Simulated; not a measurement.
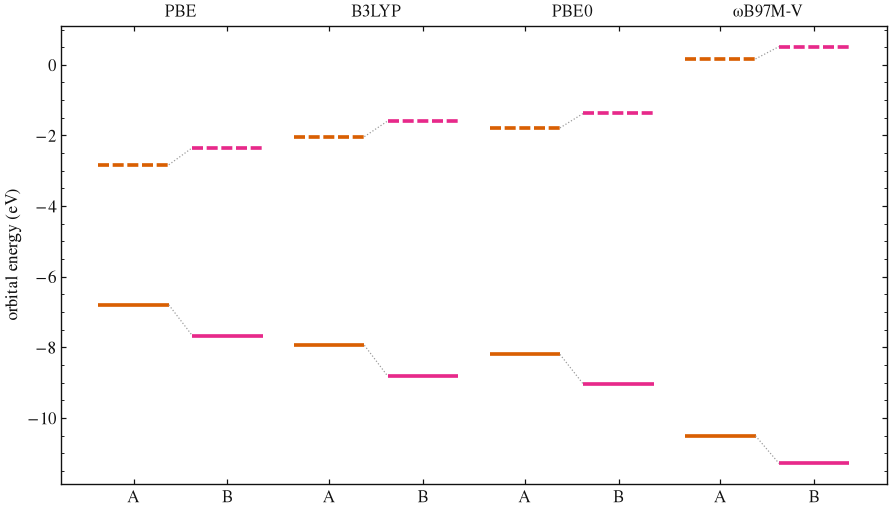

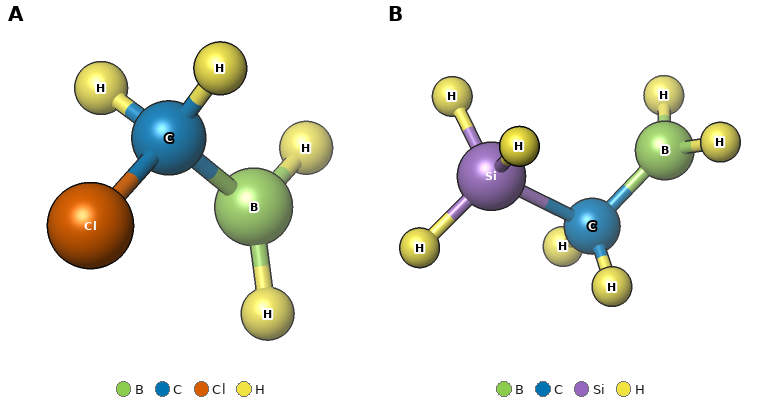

One change: A, CH₄BCl (SMILES BCCl), becomes B, CH₇BSi (SMILES BC[SiH3]). Cl on C is replaced by SiH₃. HOMO (solid) and LUMO (dashed) computed in def2-TZVPP at PBE0-D4/def2-TZVP geometries, both minima by their frequencies, gas phase. Empty levels above zero depend strongly on the basis.

> What does the change do to HOMO and LUMO?

PBE: the HOMO falls by 0.87 eV, the LUMO rises by 0.48 eV, and the separation goes from 3.97 to 5.32 eV. B3LYP: the HOMO falls by 0.88 eV, the LUMO rises by 0.45 eV, and the separation goes from 5.91 to 7.24 eV. PBE0: the HOMO falls by 0.85 eV, the LUMO rises by 0.42 eV, and the separation goes from 6.41 to 7.68 eV. ωB97M-V: the HOMO falls by 0.78 eV, the LUMO rises by 0.35 eV, and the separation goes from 10.67 to 11.81 eV.

> Do the functionals agree on the effect?

They agree on the direction for both levels; the HOMO shift lies between −0.88 and −0.78 eV and the LUMO shift between 0.35 and 0.48 eV, while the separations themselves differ by up to 6.7 eV between functionals.
